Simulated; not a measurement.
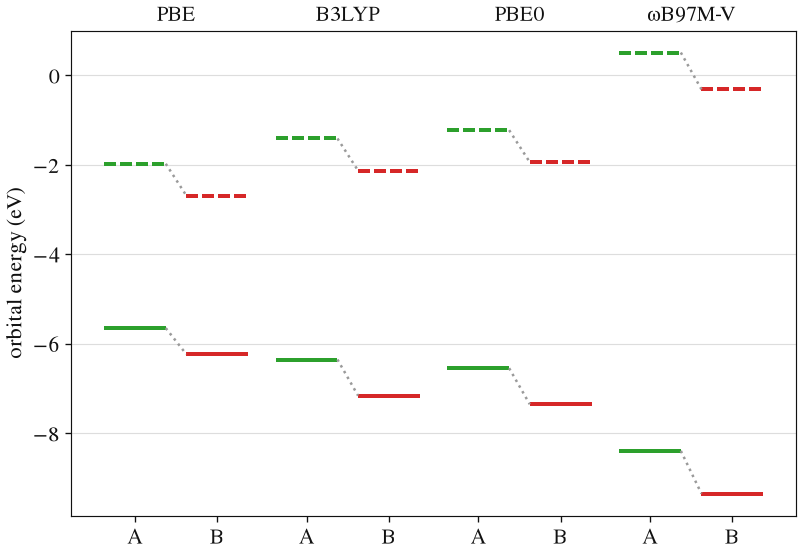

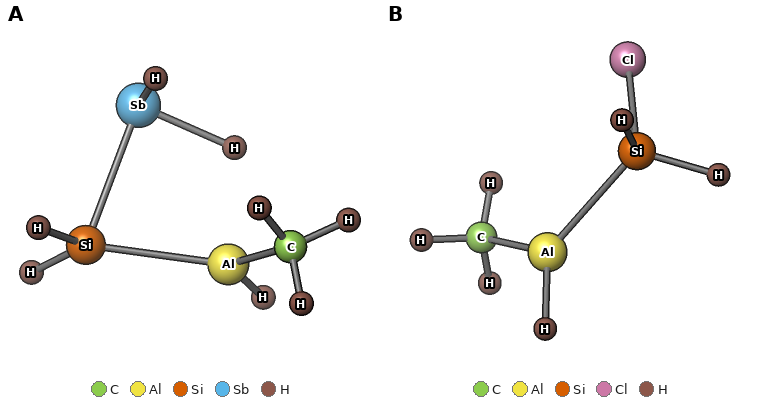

One change: A, CH₈AlSbSi (SMILES [CH3][AlH][SiH2][SbH2]), becomes B, CH₆AlClSi (SMILES [CH3][AlH][SiH2]Cl). SbH₂ on Si is replaced by Cl. HOMO (solid) and LUMO (dashed) computed in def2-TZVPP at PBE0-D4/def2-TZVP geometries, both minima by their frequencies, gas phase. Empty levels above zero depend strongly on the basis.

Question: What does the change do to HOMO and LUMO?

Answer: PBE: the HOMO falls by 0.59 eV, the LUMO falls by 0.71 eV, and the separation goes from 3.67 to 3.55 eV. B3LYP: the HOMO falls by 0.81 eV, the LUMO falls by 0.72 eV, and the separation goes from 4.94 to 5.03 eV. PBE0: the HOMO falls by 0.81 eV, the LUMO falls by 0.71 eV, and the separation goes from 5.32 to 5.41 eV. ωB97M-V: the HOMO falls by 0.96 eV, the LUMO falls by 0.82 eV, and the separation goes from 8.90 to 9.04 eV.

Question: Do the functionals agree on the effect?

Answer: They agree on the direction for both levels; the HOMO shift lies between −0.96 and −0.59 eV and the LUMO shift between −0.82 and −0.71 eV, while the separations themselves differ by up to 5.5 eV between functionals.

Known limits of this run: core potentials past krypton; spin-orbit coupling is left out, and with Sb it can shift these values; one conformer of each flexible molecule.
